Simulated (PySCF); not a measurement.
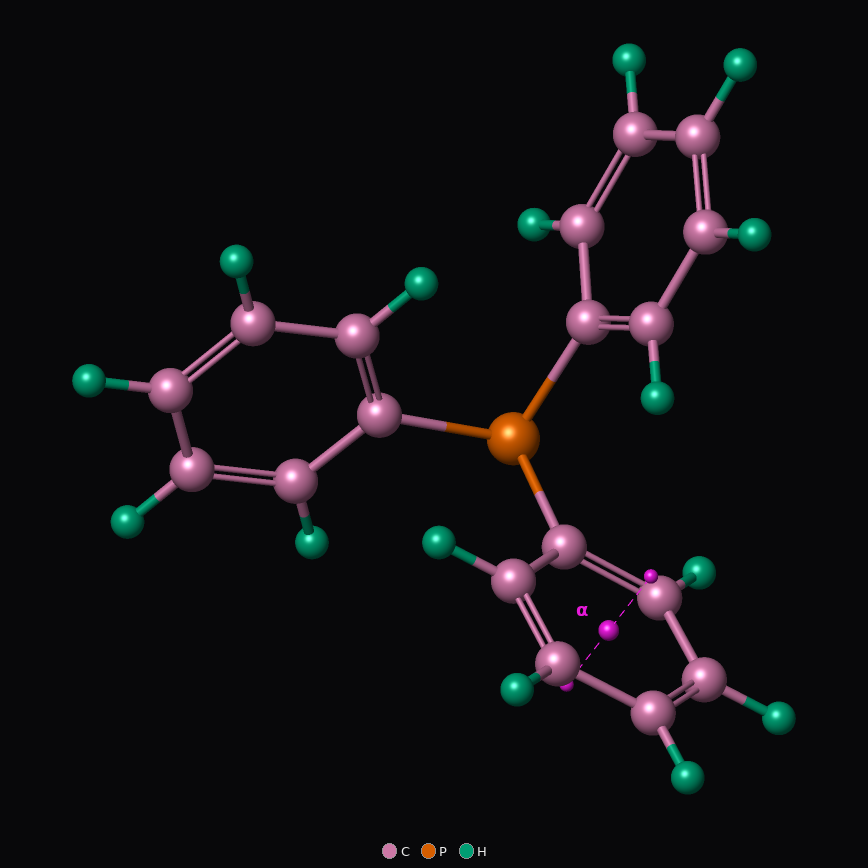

The small points mark where nucleus-independent chemical shifts (NICS) were computed: at the centre of each lettered ring and 1 Å above and below it. The computed structure is the end point of a PBE0-D3(BJ)/def2-SVP optimisation. No frequency run is at hand to confirm it as a minimum. Method: GIAO PBE0/pcSseg-1 NMR shielding, non-relativistic, IEF-PCM chloroform (PySCF 2.14.0).

Give NICS(0), NICS(1) and the out-of-plane component NICS(1)zz for each ring (means of the two sides).

| ring | members | NICS(0) | NICS(1) | NICS(1)zz |
| --- | --- | --- | --- | --- |
| α | C6 | −7.5 | −10.7 | −28.2 |

Values in ppm.

What do the values say about the ring currents?

Answer. Ring α: diatropic, as in an aromatic ring. NICS is one index among several.

Timing: the PBE0/pcSseg-1 NMR shielding run behind this (34 atoms in its input) took 17 s of wall time on 4 threads of Arm Neoverse V2, with a peak memory of 2.2 GiB. The host was shared, so the time is rough.
